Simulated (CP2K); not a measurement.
# IPEA1-xTB run of C2F2O2 (ethanedioyl difluoride)

What is the energy change on altering one bond length of C2F2O2 (ethanedioyl difluoride) at IPEA1-xTB? 

The calculation is run with CP2K 2026.2.

5 further runs of the same task are left out: 2 that didn't finish, 3 set aside as unsound or not needed.

## (1) The system as given

The species is C2F2O2 (6 atoms), meant as a singlet with charge 0. SMILES: `O=C(F)C(=O)F`. The coordinates come from a GFN2-xTB relaxation. This is one conformer, not always the lowest.

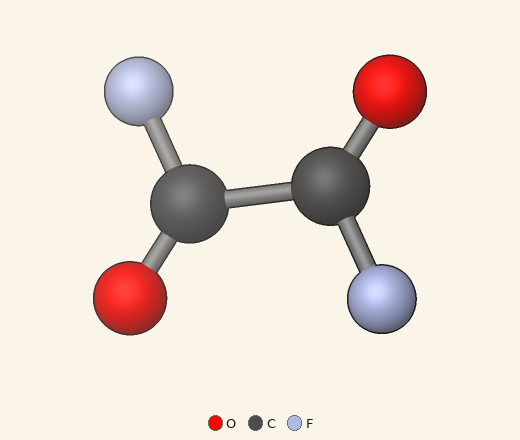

Viewed from a chosen angle; oxygen red, carbon dark grey, fluorine light blue.

## (2) Energy and forces at IPEA1-xTB

The input, job.inp:

```
&GLOBAL
    PROJECT_NAME job
    RUN_TYPE ENERGY_FORCE
    PRINT_LEVEL MEDIUM
&END GLOBAL

&FORCE_EVAL
    METHOD QUICKSTEP
    &DFT
        CHARGE 0
        MULTIPLICITY 1
        &QS
            METHOD XTB
            EPS_DEFAULT 1.0E-10
            &XTB
                GFN_TYPE TBLITE
                &TBLITE
                    METHOD IPEA1
                &END TBLITE
                CHECK_ATOMIC_CHARGES F
            &END XTB
        &END QS
        &POISSON
            PERIODIC NONE
            POISSON_SOLVER ANALYTIC
        &END POISSON
        &SCF
            SCF_GUESS ATOMIC
            EPS_SCF 1.0E-06
            MAX_SCF 150
            ADDED_MOS 2
            &DIAGONALIZATION
                ALGORITHM STANDARD
            &END DIAGONALIZATION
            &MIXING
                METHOD DIRECT_P_MIXING
                ALPHA 0.4
            &END MIXING
        &END SCF
        &PRINT
            &MOMENTS
                PERIODIC F
                REFERENCE COM
                MAX_MOMENT 1
            &END MOMENTS
            &MO ON
                ENERGIES T
                OCCUPATION_NUMBERS T
                NDIGITS 6
                &EACH
                    QS_SCF 0
                &END EACH
                ADD_LAST NUMERIC
            &END MO
            &HIRSHFELD OFF
            &END HIRSHFELD
        &END PRINT
    &END DFT
    &SUBSYS
        &CELL
            ABC [angstrom] 14.6 15.4 14
            PERIODIC NONE
        &END CELL
        &COORD
            UNIT bohr
            O     -2.4109693    -1.2833697    -1.8823940
            C     -0.7238785    -1.1746160    -0.4422904
            F      0.2282033    -3.2352300     0.6860840
            C      0.7233305     1.1746160     0.4439156
            O      2.4319830     1.2814044     1.8587724
            F     -0.2486691     3.2371953    -0.6641065
        &END COORD
        &TOPOLOGY
            &CENTER_COORDINATES
            &END CENTER_COORDINATES
        &END TOPOLOGY
    &END SUBSYS
    &PRINT
        &FORCES ON
        &END FORCES
    &END PRINT
&END FORCE_EVAL
```

On the command line:

```
$ OMP_NUM_THREADS=1 cp2k.psmp job.inp > job.out
```

Standard output (excerpt; [...] marks lines left out):

```text
CP2K| version string:                                       CP2K version 2026.2
[...]
 GLOBAL| Method name                                                        CP2K
[...]
 GLOBAL| Run type                                                   ENERGY_FORCE
[...]
                             - Atoms:                                          6
[...]
                             - Spherical basis functions:                     30
[...]
 Number of electrons:                                                         34
[...]
  *** SCF run converged in    16 steps ***
[...]
  Fermi energy:                                                -0.39003218017303
[...]
 TB_DIPOLE| Moment [Debye]         -0.00543387       0.00001094       0.00738767
 TB_DIPOLE| Derivative [a.u.]       0.00000000       0.00000000       0.00000000
[...]
 ENERGY| Total FORCE_EVAL ( QS ) energy [hartree]            -25.024928621785282
 FORCES| Atomic forces [hartree/bohr]
 FORCES|   Atom     x               y               z               |f|
 FORCES|      1 -1.01269116E-03  2.65418237E-03 -1.05164447E-03   3.02922161E-03
 FORCES|      2  5.72826064E-03  2.90996469E-03  4.15387158E-03   7.65085051E-03
 FORCES|      3  2.26820938E-04  1.01355131E-02 -1.24121813E-03   1.02137503E-02
 FORCES|      4 -5.43523526E-03 -2.93272446E-03 -4.27447234E-03   7.51090999E-03
 FORCES|      5  6.51777942E-04 -2.64377879E-03  1.07410192E-03   2.92712755E-03
 FORCES|      6 -1.58933097E-04 -1.01231569E-02  1.33936143E-03   1.02126125E-02
 FORCES| Sum     5.17977588E-17  8.32667268E-17 -1.86699614E-16
 FORCES| Total atomic force                                       2.10886466E-16
[...]
```

It took 0.28 s on 1 thread of Arm Neoverse V1, shared host.

## (3) The distorted shape

The input, run.inp:

```
&GLOBAL
  PROJECT run
  RUN_TYPE ENERGY_FORCE
  PRINT_LEVEL MEDIUM
&END GLOBAL

&FORCE_EVAL
  METHOD QUICKSTEP
  &DFT
    ! Quickstep
    &QS
      METHOD XTB
      EPS_DEFAULT 1.0E-10
      &XTB
        GFN_TYPE TBLITE
        &TBLITE
          METHOD IPEA1
        &END TBLITE
        CHECK_ATOMIC_CHARGES F
      &END XTB
    &END QS
    &POISSON
      PERIODIC NONE
      POISSON_SOLVER ANALYTIC
    &END POISSON
    ! SCF settings
    &SCF
      SCF_GUESS ATOMIC
      EPS_SCF 1.0E-06
      MAX_SCF 150
      ADDED_MOS 2
      &DIAGONALIZATION
        ALGORITHM STANDARD
      &END DIAGONALIZATION
      &MIXING
        METHOD DIRECT_P_MIXING
        ALPHA 0.4
      &END MIXING
    &END SCF
    &PRINT
      &MOMENTS
        PERIODIC F
        REFERENCE COM
        MAX_MOMENT 1
      &END MOMENTS
      &MO ON
        ENERGIES T
        OCCUPATION_NUMBERS T
        NDIGITS 6
        &EACH
          QS_SCF 0
        &END EACH
        ADD_LAST NUMERIC
      &END MO
      &HIRSHFELD OFF
      &END HIRSHFELD
    &END PRINT
  &END DFT
  &SUBSYS
    ! box in angstrom
    &CELL
      ABC 14.9 15.4 14.2
      PERIODIC NONE
    &END CELL
    &COORD
      UNIT bohr
      O     -3.0089410    -1.3207428    -2.3775476
      C     -1.3218502    -1.2119891    -0.9374440
      F     -0.3697684    -3.2726031     0.1909304
      C      0.1253588     1.1372429    -0.0512380
      O      2.4319830     1.2814044     1.8587724
      F     -0.8466408     3.1998222    -1.1592601
    &END COORD
    &TOPOLOGY
      &CENTER_COORDINATES
      &END CENTER_COORDINATES
    &END TOPOLOGY
  &END SUBSYS
  &PRINT
    &FORCES ON
    &END FORCES
  &END PRINT
&END FORCE_EVAL
```

On the command line:

```
$ OMP_NUM_THREADS=1 cp2k.psmp -i run.inp -o run.out
```

Standard output (excerpt; [...] marks lines left out):

```text
CP2K| version string:                                       CP2K version 2026.2
[...]
 GLOBAL| Method name                                                        CP2K
[...]
 GLOBAL| Run type                                                   ENERGY_FORCE
[...]
                             - Atoms:                                          6
[...]
                             - Spherical basis functions:                     30
[...]
 Number of electrons:                                                         34
[...]
  *** SCF run converged in    28 steps ***
[...]
  Fermi energy:                                                -0.45603915485263
[...]
 TB_DIPOLE| Moment [Debye]         -0.99875614       0.04533452      -0.83189759
 TB_DIPOLE| Derivative [a.u.]       0.00000000       0.00000000       0.00000000
[...]
 ENERGY| Total FORCE_EVAL ( QS ) energy [hartree]            -24.867377794813933
 FORCES| Atomic forces [hartree/bohr]
 FORCES|   Atom     x               y               z               |f|
 FORCES|      1  3.61032537E-03  1.02306735E-02  1.88331493E-03   1.10112672E-02
 FORCES|      2  2.90170774E-02  4.66748109E-03  2.33886260E-02   3.75606707E-02
 FORCES|      3 -1.42595853E-03  1.39121700E-02 -3.18201309E-03   1.43424906E-02
 FORCES|      4  1.41529901E-01  2.83980268E-02  1.14250349E-01   1.84093191E-01
 FORCES|      5 -2.11805905E-01 -9.33043360E-03 -1.75882702E-01   2.75469641E-01
 FORCES|      6  3.90745591E-02 -4.78779178E-02  3.95424252E-02   7.33670196E-02
 FORCES| Sum     1.80411242E-16  2.28983499E-16  1.45716772E-16
 FORCES| Total atomic force                                       3.25906484E-16
[...]
```

Run time: 0.3 s. Hardware: 1 thread of Arm Neoverse V1, shared host.

## (4) Results

Level: IPEA1-xTB.

| quantity | value |
| --- | --- |
| first shape: total energy | -25.02493 Eh |
| first shape: dipole moment (from atomic charges alone) | 0.01 D |
| first shape: HOMO energy | -13.83 eV |
| first shape: LUMO energy | -9.74 eV |
| first shape: HOMO–LUMO gap | 4.09 eV |
| first shape: largest force on an atom | 0.525 eV/Å |
| distorted shape: total energy | -24.86738 Eh |
| distorted shape: dipole moment (from atomic charges alone) | 1.30 D |
| distorted shape: HOMO energy | -13.77 eV |
| distorted shape: LUMO energy | -11.53 eV |
| distorted shape: HOMO–LUMO gap | 2.24 eV |
| distorted shape: largest force on an atom | 14.165 eV/Å |
| energy change with the C4–O5 bond stretched from 1.175 to 1.587 Å | 4.287 eV |

In words: With the C4–O5 bond stretched from 1.175 to 1.587 Å the energy rises by 4.29 eV (414 kJ/mol). The first shape isn't relaxed at this level, so the change isn't measured from a minimum. The largest force (first shape) is 0.53 eV/Å: the shape isn't a stationary point for this species at this level. The dipole (distorted shape) comes from point charges on the atoms alone, without atomic dipoles, so it is partial.
